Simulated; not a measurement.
# ScAs (model cell, started as CsCl type): a soft mode frozen in

Wanted: the energy along a soft mode of ScAs (model cell, started as CsCl type) and the structure at the end.

Calculated with an electronic-structure code; DFT PBE, scalar-relativistic, plane waves, PAW; PAW set soft_1.

The structure was built from a prototype and need not be the compound's stable phase.

## Step 1: Starting point

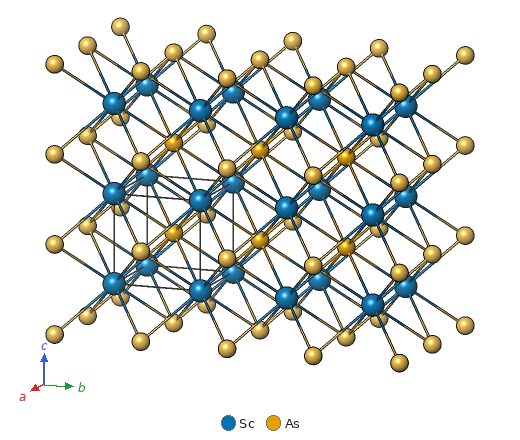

Start, viewed slightly off an axis; scandium blue, arsenic orange. 1×3×2 cells are drawn. Some periodic images of atoms are drawn too.

As a file:

```cif
data_structure
_symmetry_space_group_name_H-M 'Pm-3m'
_symmetry_Int_Tables_number 221
_cell_length_a 3.3902
_cell_length_b 3.3902
_cell_length_c 3.3902
_cell_angle_alpha 90.000
_cell_angle_beta 90.000
_cell_angle_gamma 90.000
_cell_volume 38.97
loop_
_atom_site_label
_atom_site_type_symbol
_atom_site_symmetry_multiplicity
_atom_site_Wyckoff_symbol
_atom_site_fract_x
_atom_site_fract_y
_atom_site_fract_z
_atom_site_occupancy
Sc1 Sc 1 a 0.00000 0.00000 0.00000 1
As1 As 1 b 0.50000 0.50000 0.50000 1
```

## Step 2: Phonons on a q mesh

The cell comes from relaxations at this level that are not shown. Stability and thermal properties need the whole zone. Linear response on a 4×4×4 q mesh gives force constants as far as a supercell of that size would.

Contents of input.yaml:

```yaml
crystal:
  lattice:
    - [3.3902362257, 0.0, 0.0]
    - [0.0, 3.3902362257, 0.0]
    - [0.0, 0.0, 3.3902362257]
  atoms:
    - { symbol: Sc, position: [0.0, 0.0, 0.0] }
    - { symbol: As, position: [0.5, 0.5, 0.5] }
kpoints:
  mp_grid: { grid: [12, 12, 12] }
hamiltonian:
  xc: pbe
  pseudopotentials: { kind: paw, paw: { folder: soft_1 } }
scf:
  occupations: { method: methfessel_paxton, width: 0.2 }
output:
  eigenvalues: true
phonons:
  method: dfpt
  qmesh: [4, 4, 4]
  temperatures: { t_max: 1000, t_step: 50 }
  qpath:
    path:
      - [[0.0, 0.0, 0.0], [0.0, 0.5, 0.0], [0.5, 0.5, 0.0], [0.0, 0.0, 0.0], [0.5, 0.5, 0.5], [0.0, 0.5, 0.0]]
      - [[0.5, 0.5, 0.5], [0.5, 0.5, 0.0]]
    npoints: 10
```

The run is started by

```sh
> dft run input.yaml --threads 4 --pin off --max-ram 10240MiB --backend cpu --events-out ev --progress --plain --runs-dir out
```

Numbers of over 12 decimals in the logs are rounded to 6 here.

Log:

```text
Engine: dft, aarch64-unknown-linux-gnu
Pseudopotentials: kind: paw
Pseudopotential: Sc, paw, valence charge 11, recommended cutoff 420 eV (normal), soft_1/Sc.paw
Pseudopotential: As, paw, valence charge 15, recommended cutoff 420 eV (normal), soft_1/As.paw
Functional definition: PBE
  parameter kappa = 0.804
  parameter beta = 0.066725
  exchange = pbe_x(kappa = kappa, mu = beta*pi^2/3)
  correlation = pbe_c(beta = beta)
Crystal: 2 atoms, lattice volume = 38.966 Å³
Basis set: ecut = 420 eV, 751 PW (Γ), exchange–correlation on 48×48×48 points (8 copies of the dense FFT grid, shifted against one another)
Bands: 17, of which v1, the nominal top of the filled ones, is band 13 counted from 1 (12 counted from 0)
Symmetry: 48 space group operations
k-points: 84 of 1728
Non-local potential: Sc, projectors of the file, l = 0: 3, l = 1: 2, l = 2: 3, l = 3: 1
Non-local potential: As, projectors of the file, l = 0: 2, l = 1: 2, l = 2: 3, l = 3: 1
PAW form: soft (Blöchl's): semilocal exchange-correlation on the pseudo side does not see the compensation charge
PAW one-centre angular grid: Sc, 590 points (default); XC on 64 Gauss nodes
PAW one-centre angular grid: As, 590 points (default); XC on 64 Gauss nodes
Initial density: superposition of atomic densities (chi_scale 0.1, normalization cell, long waves kept (reshape's long-wave potential 0.00 eV rms))
Initial wavefunctions: pseudopotential atomic-orbital guess
Functional: x = pbe(κ = 0.804, μ = 0.219515), c = pbe(β = 0.066725)
SCF iter   1: F=—  HF=-6994.049105 eV  |F-HF|=—  |Δ(HF+E_count)|=         —  Δρ=4.68e-2  dr2=1.43e0  ethr=3.10e-3  ⟨swp⟩=5.0  Hψ=5850  notcnv=0
preconditioner: auto → none  [metal: Δε(μ)=0.005 eV  Ē_g=5.938 eV  σ=0.200 eV  W_gap=0.02  n_scr=6 (ndim 8)  ℏωp=16.8 eV  f_vac=0.000  D(μ)=3.20/eV (n_scr^D=32)  sad-step TF]
SCF iter   2: F=—  HF=-6993.856387 eV  |F-HF|=—  |Δ(HF+E_count)|=   1.93e-1  S|Δr|=    0.00e0  Δρ=2.90e-2  dr2=5.68e-1  ethr=3.10e-3  ⟨swp⟩=2.0  Hψ=2354  notcnv=0
SCF iter   3: F=—  HF=-6993.742599 eV  |F-HF|=—  |Δ(HF+E_count)|=   1.14e-1  S|Δr|=    0.00e0  Δρ=2.91e-3  dr2=3.18e-3  ethr=2.18e-3  ⟨swp⟩=2.4  Hψ=2326  notcnv=0
SCF iter   4: F=—  HF=-6993.737786 eV  |F-HF|=—  |Δ(HF+E_count)|=   4.81e-3  S|Δr|=    0.00e0  Δρ=1.38e-3  dr2=4.96e-4  ethr=1.22e-5  ⟨swp⟩=2.0  Hψ=2636  notcnv=0
SCF iter   5: F=—  HF=-6993.738312 eV  |F-HF|=—  |Δ(HF+E_count)|=   5.26e-4  S|Δr|=    0.00e0  Δρ=5.05e-4  dr2=8.43e-5  ethr=1.91e-6  ⟨swp⟩=3.0  Hψ=2838  notcnv=0
SCF iter   6: F=—  HF=-6993.738270 eV  |F-HF|=—  |Δ(HF+E_count)|=   4.16e-5  S|Δr|=    0.00e0  Δρ=1.02e-4  dr2=2.69e-6  ethr=3.24e-7  ⟨swp⟩=2.0  Hψ=2540  notcnv=0
SCF iter   7: F=—  HF=-6993.738272 eV  |F-HF|=—  |Δ(HF+E_count)|=   2.00e-6  S|Δr|=    0.00e0  Δρ=8.46e-6  dr2=1.71e-8  ethr=1.04e-8  ⟨swp⟩=2.9  Hψ=2697  notcnv=0
SCF iter   8: F=—  HF=-6993.738272 eV  |F-HF|=—  |Δ(HF+E_count)|=   1.44e-9  S|Δr|=    0.00e0  Δρ=5.88e-7  dr2=1.06e-10  ethr=6.57e-11  ⟨swp⟩=2.9  Hψ=2648  notcnv=0
SCF iter   9: F=-6993.738272 eV  HF=-6993.738272 eV  |F-HF|=9.09e-13  |Δ(HF+E_count)|=  8.37e-11  S|Δr|=    0.00e0  Δρ=2.74e-8  dr2=1.99e-13  ethr=1.00e-12  ⟨swp⟩=5.1  Hψ=6054  notcnv=0
the search or the solves at the SCF's close seem to have found levels that the self-consistency loop had missed (the run counts 1). By its estimate they hold under 1e-12 electrons; where the run keeps them, the occupations were computed again with them
SCF 1 converged in 9 iterations: F = -6993.738272 eV  dr2 = 1.99e-13
  greatest PAW one-centre occupation: 0.999 electrons in one spin orbital (limit 2), on the As atom at site 1 (counted from 0), in its partial waves of l = 2
Initial density: read from a saved state, or passed on in memory by an earlier SCF of this step, an earlier step, the calling program or the single point that the run made first
iter 1 solved again at ethr=1.95e-8 eV; its pass at ethr=3.10e-3 eV (dr2=5.08e-6 eV) is discarded
SCF iter   1: F=—  HF=-6993.738271 eV  |F-HF|=—  |Δ(HF+E_count)|=         —  Δρ=3.39e-7  dr2=2.12e-11  ethr=1.95e-8  ⟨swp⟩=2.9  Hψ=9774  notcnv=0
eigensolver tolerance schedule: the retry pair's looser diagonalisation over-reported the residual by 240026.83 of it (diagonalisation noise at an unbounded share of the residual, at the tolerance the schedule requests for it); recorded, not acted on — ethr = c·dr2/N_el stays at c = 1.0e-1
preconditioner: auto → none  [metal: Δε(μ)=0.032 eV  Ē_g=6.451 eV  σ=0.200 eV  W_gap=0.14  n_scr=6 (ndim 8)  ℏωp=16.8 eV  f_vac=0.000  D(μ)=1.79/eV (n_scr^D=18)]
SCF iter   2: F=—  HF=-6993.738272 eV  |F-HF|=—  |Δ(HF+E_count)|=   1.16e-6  S|Δr|=    0.00e0  Δρ=2.34e-7  dr2=1.26e-11  ethr=1.00e-12  ⟨swp⟩=2.8  Hψ=2831  notcnv=0
SCF iter   3: F=-6993.738272 eV  HF=-6993.738272 eV  |F-HF|=7.28e-12  |Δ(HF+E_count)|=  3.64e-12  S|Δr|=    0.00e0  Δρ=1.29e-7  dr2=3.55e-12  ethr=1.00e-12  ⟨swp⟩=2.5  Hψ=3226  notcnv=0
SCF 2 converged in 3 iterations: F = -6993.738272 eV  dr2 = 3.55e-12
phonons: the bands overlap, so this run is a metal and interpolates without the dipole-dipole term. If the crystal is really an insulator or semiconductor, its LO-TO splitting is missing
NSCF: frozen V_eff on 84 k-points
NSCF: frozen V_eff on 196 k-points
DFPT response loops at q = (0, 0, 0) (fractional): preconditioner auto → Kerker (q_TF=auto, 2.550 Å⁻¹) (partly filled bands, converged f_vac=0.000); β = 1.00, the filter's whole step (`scf.mixing.beta` (0.50) is not read by the response loops under this deck's `scf.mixing.preconditioner`; to damp them name `kerker` or `kerker_dos`, under which they read `scf.mixing.beta`, and type it under 1.00, their step now; both keys bind the ground state too); Broyden in place of MSR1
NSCF: frozen V_eff on 1176 k-points
DFPT response loops at q = (0, 0, 0.25) (fractional): mixed as the last ones told, above
NSCF: frozen V_eff on 686 k-points
DFPT response loops at q = (0, 0, -0.5) (fractional): mixed as the last ones told, above
NSCF: frozen V_eff on 2016 k-points
DFPT response loops at q = (0, 0.25, 0.25) (fractional): mixed as the last ones told, above
NSCF: frozen V_eff on 1176 k-points
DFPT response loops at q = (0, 0.25, -0.5) (fractional): mixed as the last ones told, above
NSCF: frozen V_eff on 686 k-points
DFPT response loops at q = (0, -0.5, -0.5) (fractional): mixed as the last ones told, above
NSCF: frozen V_eff on 1872 k-points
DFPT response loops at q = (0.25, 0.25, 0.25) (fractional): mixed as the last ones told, above
NSCF: frozen V_eff on 2016 k-points
DFPT response loops at q = (0.25, 0.25, -0.5) (fractional): mixed as the last ones told, above
NSCF: frozen V_eff on 1176 k-points
DFPT response loops at q = (0.25, -0.5, -0.5) (fractional): mixed as the last ones told, above
NSCF: frozen V_eff on 392 k-points
DFPT response loops at q = (-0.5, -0.5, -0.5) (fractional): mixed as the last ones told, above
SCF converged after 9 iterations
Stability not checked: this state was not tested for a lower state beside it, because cold or Methfessel-Paxton smearing, or corrected tetrahedra, fill the levels in a way that the test cannot read (fill_not_monotonic; see scf.lower_state_search)
Free energy (F): -6993.738272 eV
Harris-Foulkes:  -6993.738272 eV  (|F-HF|=9.09e-13)
Internal energy: -6993.739837 eV  (E = F + TS)
E sigma→0 (E₀):  -6993.738664 eV
Entropy (-TS):   0.001565 eV (0.783 meV/atom)
Fermi energy:    11.942920 eV
--- Per-component energies (eV) ---
  E_band       = -347.852992
  E_kinetic    = 306.360574
  E_local      = -2544.623522  (includes V_loc(G=0)·N_el)
  E_nonlocal   = -250.652877
  E_hartree    = 1303.693463
  E_xc         = -157.453402
  E_vxc        = -180.915714  (∫ρ·V_xc dr)
  E_paw        = -3004.211859  (= ΣΔE_a)
  E_vpaw       = -285.408410  (= ΣTr[D̂ρ^β])
  E_aug_tail   = 0.000047  (compensation charges beyond the density's cutoff)
  E_ewald      = -2646.852261
  E_smearing   = 0.001565  (= −TS)
  E_closure    = -0.000000  (closes the sum)
  Σ components = -6993.738272   (vs F -6993.738272, Δ=0.00e0)
--- Band table (eV; the first three rows and the last of 84) ---
  k-point 0: bands = [... 9 lower, -0.4392, 11.2674, 11.2674, 12.3125, 12.3125, 12.3125, 14.3139, 14.3139]
  k-point 1: bands = [... 9 lower, -0.3642, 10.6998, 11.3103, 12.1928, 12.1928, 12.4652, 14.3250, 14.4899]
  k-point 2: bands = [... 9 lower, -0.1469, 9.5309, 11.4324, 11.9256, 11.9256, 12.8491, 14.3555, 14.9295]
  k-point 83: bands = [... 9 lower, 3.2478, 7.7583, 7.7583, 7.7583, 15.0178, 15.0178, 15.0178, 15.2683]
--- Phonons (Γ-DFPT): 2 representative perturbations + reference (Σ response iterations 6) ---
  ASR residual: 1.250e-5 → 0.000e0 eV/Å²; symmetrization residual: 2.035e-6 eV/Å²
  ASR residual per site (eV/Å²): 1.25e-5 3.73e-6
  Γ frequencies (cm⁻¹): 0.00 0.00 0.00 116.77 116.77 116.77
--- Phonons (arbitrary-q DFPT): 10 irreducible q on the 4×4×4 mesh ---
  q = [0.0000, 0.0000, 0.0000] (star 1, of the zone-centre solve; hermiticity 2.89e-6, symmetrization 3.55e-11): -0.00 -0.00 0.00 116.77 116.77 116.77
  q = [0.0000, 0.0000, 0.2500] (star 6, 4 solved perturbations in 1848 linear systems a pass and spin channel, the states on 588 of 1728 k-point pairs; hermiticity 1.04e-6, symmetrization 2.09e-12): -94.59 -94.59 86.82 86.82 119.13 151.48
  q = [0.0000, 0.0000, -0.5000] (star 3, 4 solved perturbations in 1078 linear systems a pass and spin channel, the states on 343 of 1728 k-point pairs; hermiticity 1.07e-8, symmetrization 5.76e-9): -139.42 -139.42 51.98 51.98 158.23 192.89
  q = [0.0000, 0.2500, 0.2500] (star 12, 4 solved perturbations in 3108 linear systems a pass and spin channel, the states on 1008 of 1728 k-point pairs; hermiticity 4.14e-7, symmetrization 4.26e-13): -97.35 84.62 88.73 98.66 120.75 172.13
  q = [0.0000, 0.2500, -0.5000] (star 12, 6 solved perturbations on 588 of 1728 k-point pairs; hermiticity 6.76e-7, symmetrization 5.73e-8): -103.44 27.87 89.01 103.07 153.55 200.51
  q = [0.0000, -0.5000, -0.5000] (star 3, 4 solved perturbations in 1078 linear systems a pass and spin channel, the states on 343 of 1728 k-point pairs; hermiticity 6.27e-7, symmetrization 1.45e-11): -138.86 -104.26 79.62 79.62 199.39 199.39
  q = [0.2500, 0.2500, 0.2500] (star 8, 2 solved perturbations on 936 of 1728 k-point pairs; hermiticity 1.00e-7, symmetrization 8.51e-12): 75.82 75.82 101.54 137.63 145.54 145.54
  q = [0.2500, 0.2500, -0.5000] (star 12, 4 solved perturbations in 3108 linear systems a pass and spin channel, the states on 1008 of 1728 k-point pairs; hermiticity 9.19e-7, symmetrization 2.63e-8): 68.41 78.72 100.41 111.86 154.73 199.72
  q = [0.2500, -0.5000, -0.5000] (star 6, 4 solved perturbations in 1848 linear systems a pass and spin channel, the states on 588 of 1728 k-point pairs; hermiticity 4.87e-7, symmetrization 2.87e-9): 70.58 105.85 105.85 115.17 189.45 189.45
  q = [-0.5000, -0.5000, -0.5000] (star 1, 2 solved perturbations on 196 of 1728 k-point pairs; hermiticity 3.96e-10, symmetrization 1.98e-10): 114.85 114.85 114.85 174.89 174.89 174.89
  sum rule: each row above includes the acoustic sum rule's correction from the zone centre's row sums; it moved no ω² by more than (0.27 cm⁻¹)²
  mesh force constants: q→R imaginary residual 2.79e-18; ASR residual 1.250e-5 → 0.000e0 eV/Å²; symmetrization residual 2.665e-15 eV/Å²
  interpolated dispersion: 62 rows × 6 modes
  density of states and harmonic sums: on the 20×20×20 q-mesh, interpolated from the force constants of a 4×4×4 supercell (no non-analytic term)
  largest difference from the sums on the solved wave vectors: F 5.67e-2 eV, S 8.28e-5 and C_V 2.61e-5 eV/K
  zero-point energy: 0.036722 eV/cell   skipped modes (ω ≤ 0): 320, of them read as no rigid motion or as one in doubt: 317 (1.099e0 modes/cell left out, lowest -139.42 cm⁻¹)   left out of the sums: 1.83e-1 of the cell's modes: C_V's classical limit lies that fraction below 3 k_B per atom; for a crystal, a wire or a layer, F and S can be off by more, and a phonons.interpolated_qmesh denser along its periods is the remedy for the sampling
```

The job ended after 3.6 min (4 threads of Arm Neoverse V2, shared host; peak memory 1.9 GiB).

In the SCF lines HF is the Harris–Foulkes energy and dr2 the Hartree energy of the density residual, in eV; the loop may stop once dr2 is under the threshold and the program's other checks hold. Hψ counts applications of the Hamiltonian.

Numbers from this step:

| Quantity | Value |
| --- | --- |
| volume per atom | 19.48 Å³ |
| gap on the k-mesh | 0 eV |
| sum-rule residual before enforcement | 1.25e-5 eV/Å² |
| lowest frequency on the path | -139.4 cm⁻¹ |
| point group | m-3m |
| highest frequency on the path or at a solved wavevector | 201.6 cm⁻¹ |
| highest optical mode at the zone centre (no LO-TO term) | 116.8 cm⁻¹ |
| lowest optical zone-centre mode | 116.8 cm⁻¹ |
| lowest mode on the q mesh (acoustic modes at Γ apart) | -139.4 cm⁻¹ |

Frequencies (cm⁻¹) solved at each irreducible wavevector; negative means imaginary. Frequencies by wavevector, by row:

| q in reciprocal lattice units | star | mode 1 | mode 2 | mode 3 | mode 4 | mode 5 | mode 6 |
| --- | --- | --- | --- | --- | --- | --- | --- |
| 0 0 0 | 1 | 0 | 0 | 0 | 116.8 | 116.8 | 116.8 |
| 0 0 0.25 | 6 | -94.6 | -94.6 | 86.8 | 86.8 | 119.1 | 151.5 |
| 0 0 -0.5 | 3 | -139.4 | -139.4 | 52 | 52 | 158.2 | 192.9 |
| 0 0.25 0.25 | 12 | -97.3 | 84.6 | 88.7 | 98.7 | 120.8 | 172.1 |
| 0 0.25 -0.5 | 12 | -103.4 | 27.9 | 89 | 103.1 | 153.6 | 200.5 |
| 0 -0.5 -0.5 | 3 | -138.9 | -104.3 | 79.6 | 79.6 | 199.4 | 199.4 |
| 0.25 0.25 0.25 | 8 | 75.8 | 75.8 | 101.5 | 137.6 | 145.5 | 145.5 |
| 0.25 0.25 -0.5 | 12 | 68.4 | 78.7 | 100.4 | 111.9 | 154.7 | 199.7 |
| 0.25 -0.5 -0.5 | 6 | 70.6 | 105.8 | 105.8 | 115.2 | 189.4 | 189.4 |
| -0.5 -0.5 -0.5 | 1 | 114.8 | 114.8 | 114.8 | 174.9 | 174.9 | 174.9 |

Interpolated from a 4×4×4 q mesh. The phonon branches at the labelled points (cm⁻¹):

| point | branch 1 | branch 2 | branch 3 | branch 4 | branch 5 | branch 6 |
| --- | --- | --- | --- | --- | --- | --- |
| Γ | 0 | 0 | 0 | 117 | 117 | 117 |
| X | -139 | -139 | 52 | 52 | 158 | 193 |
| M | -139 | -104 | 80 | 80 | 199 | 199 |
| Γ | 0 | 0 | 0 | 117 | 117 | 117 |
| R | 115 | 115 | 115 | 175 | 175 | 175 |
| X | -139 | -139 | 52 | 52 | 158 | 193 |
| jump to R | 115 | 115 | 115 | 175 | 175 | 175 |
| M | -139 | -104 | 80 | 80 | 199 | 199 |

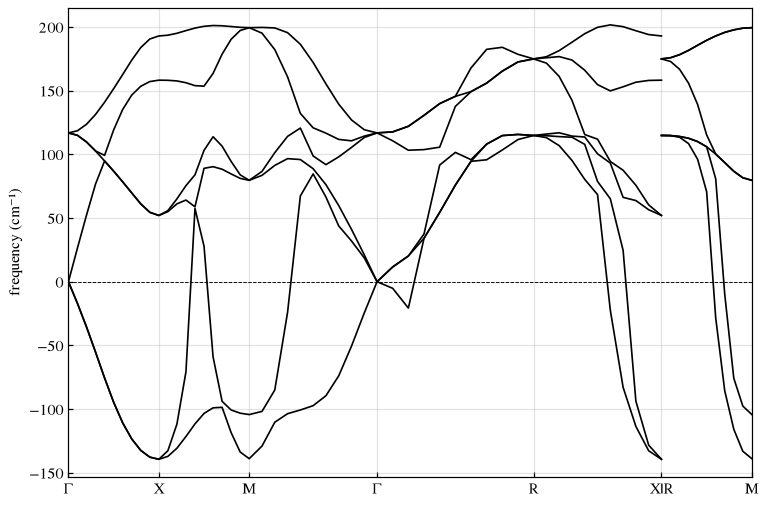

Phonon branches along the path.

Symmetry leaves 10 wavevectors to solve. The lowest mode among them, the acoustic zeros apart, lies at q = (0, 0, -0.5) and is imaginary, 139.4i cm⁻¹, so the energy falls along it.

## Step 3: The mode frozen in, largest atomic shift 0 Å

The mode followed lies at q = (0, 0, -0.5) with frequency 139.4i cm⁻¹ and is 2-fold degenerate, the softest among the wavevectors solved. At small amplitude the distorted cell has space group no. 51 by a symmetry search on the positions. The undistorted cell that holds it gives the zero of energy on the same k mesh.

System of this step: ScAs (model cell, started as CsCl type). The structure is cubic, space group Pm-3m (No. 221). Conventional cell: a = 3.390 Å, b = 3.390 Å, c = 3.390 Å, α = 90.00°, β = 90.00°, γ = 90.00°. Nearest to Sc lie 8 As at 2.94 Å. Nearest to As lie 8 Sc at 2.94 Å. Farther neighbours are not listed.

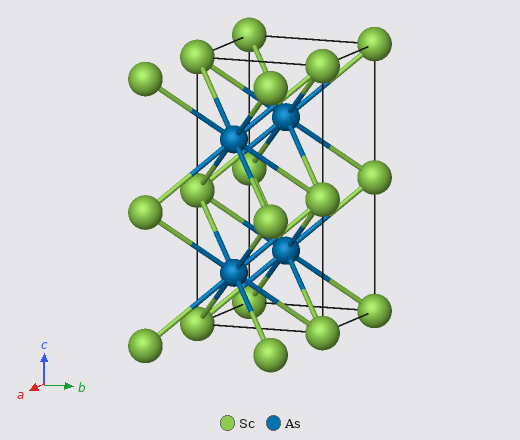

The cell of this step (scandium green, arsenic blue). 2×1×1 cells are drawn. Some periodic images of atoms are drawn too.

input.yaml, the sections that differ from step 2:

```yaml
crystal:
  lattice:
    - [3.3902362257, 0.0, 0.0]
    - [0.0, 3.3902362257, 0.0]
    - [0.0, 0.0, 6.7804724514]
  atoms:
    - { symbol: Sc, position: [0.0, 0.0, 0.0] }
    - { symbol: Sc, position: [0.0, 0.0, 0.5] }
    - { symbol: As, position: [0.5, 0.5, 0.25] }
    - { symbol: As, position: [0.5, 0.5, 0.75] }
kpoints:
  mp_grid: { grid: [12, 12, 6] }
output:
  forces: true
  stress: true
  eigenvalues: true
# hamiltonian, scf: as in step 2
# phonons: removed
```

Log:

```text
[...]
Crystal: 4 atoms, lattice volume = 77.933 Å³
Basis set: ecut = 420 eV, 1507 PW (Γ), exchange–correlation on 48×48×96 points (8 copies of the dense FFT grid, shifted against one another)
Bands: 32, of which v1, the nominal top of the filled ones, is band 26 counted from 1 (25 counted from 0)
Symmetry: 32 space group operations
[...]
k-points: 112 of 864
[...]
k-point 0: bands = [... 22 lower, 11.1905, 11.2674, 11.2674, 12.0332, 12.3125, 12.3125, 12.3125, 14.3139, ... 2 higher]
  k-point 1: bands = [... 22 lower, 11.2440, 11.2440, 11.3103, 11.9708, 12.1928, 12.1928, 12.4652, 14.3250, ... 2 higher]
  k-point 2: bands = [... 22 lower, 11.3990, 11.3990, 11.4324, 11.8107, 11.9256, 11.9256, 12.8491, 14.1266, ... 2 higher]
  k-point 111: bands = [... 22 lower, 7.9300, 7.9300, 10.0068, 10.0068, 12.3601, 12.3601, 13.8586, 13.8586, ... 2 higher]
[key lines of the parts left out:]
SCF converged after 8 iterations
Free energy (F): -13987.476545 eV
Fermi energy:    11.942920 eV
P = ⅓ Tr σ = -0.0099 GPa (-0.099 kbar)
```

It took 3 s on 4 threads; peak memory 0.52 GiB; 11 s of CPU time.

This step gave:

* pressure: -0.009883 GPa
* energy from the undistorted cell: 0 meV/atom

The run ends at a pressure of -0.01 GPa.

## Step 4: The mode frozen in, largest atomic shift 0.32 Å

The atoms are moved along the unstable eigenvector, the largest shift by 0.32 Å, with the cell fixed.

input.yaml, the sections that differ from step 3:

```yaml
crystal:
  lattice:
    - [3.3902362257, 0.0, 0.0]
    - [0.0, 3.3902362257, 0.0]
    - [0.0, 0.0, 6.7804724514]
  atoms:
    - { symbol: Sc, position: [-0.0943887029, 0.0, 0.0] }
    - { symbol: Sc, position: [0.0943887029, 0.0, 0.5] }
    - { symbol: As, position: [0.5, 0.5, 0.25] }
    - { symbol: As, position: [0.5, 0.5, 0.75] }
# kpoints, hamiltonian, scf, output: as in step 3
```

Log:

```text
[...]
Crystal: 4 atoms, lattice volume = 77.933 Å³
Basis set: ecut = 420 eV, 1507 PW (Γ), exchange–correlation on 48×48×96 points (8 copies of the dense FFT grid, shifted against one another)
Bands: 32, of which v1, the nominal top of the filled ones, is band 26 counted from 1 (25 counted from 0)
Symmetry: 8 space group operations
[...]
k-points: 196 of 864
[...]
k-point 0: bands = [... 22 lower, 11.0411, 11.2627, 11.4445, 11.5138, 12.1501, 12.3606, 13.4076, 13.7692, ... 2 higher]
  k-point 1: bands = [... 22 lower, 10.9780, 11.0946, 11.2173, 11.6407, 12.0359, 12.7048, 13.1566, 14.0134, ... 2 higher]
  k-point 2: bands = [... 22 lower, 10.9615, 11.0553, 11.2496, 11.7747, 11.9464, 12.7485, 13.2357, 14.3321, ... 2 higher]
  k-point 195: bands = [... 22 lower, 7.9415, 7.9415, 9.8375, 9.8375, 12.3200, 12.3200, 14.0801, 14.0801, ... 2 higher]
[key lines of the parts left out:]
SCF converged after 8 iterations
Free energy (F): -13987.588505 eV
Fermi energy:    11.935246 eV
P = ⅓ Tr σ = 1.3597 GPa (13.597 kbar)
```

Elapsed: 5.2 s, on 4 threads; peak memory 0.63 GiB; 20 s of CPU time.

Numbers from this step:

| Property | Result |
| --- | --- |
| pressure | 1.360 GPa |
| energy from the undistorted cell | -28.03 meV/atom |

The energy, extrapolated to zero smearing, is -28.03 meV/atom against the undistorted cell.

The run ends at a pressure of 1.36 GPa, with forces up to 0.070 eV/Å.

(Continued in part 2 of 3.)

[Logs are printed without paths, hosts, clocks, repeated set-up lines and the standing remarks that a program may print on its own settings, such as how far it seeks lower states.]

[Hosts, paths, dates, database ids (printed as entryN), source tags and the programs' standing remarks are cut or masked in the printed files.]
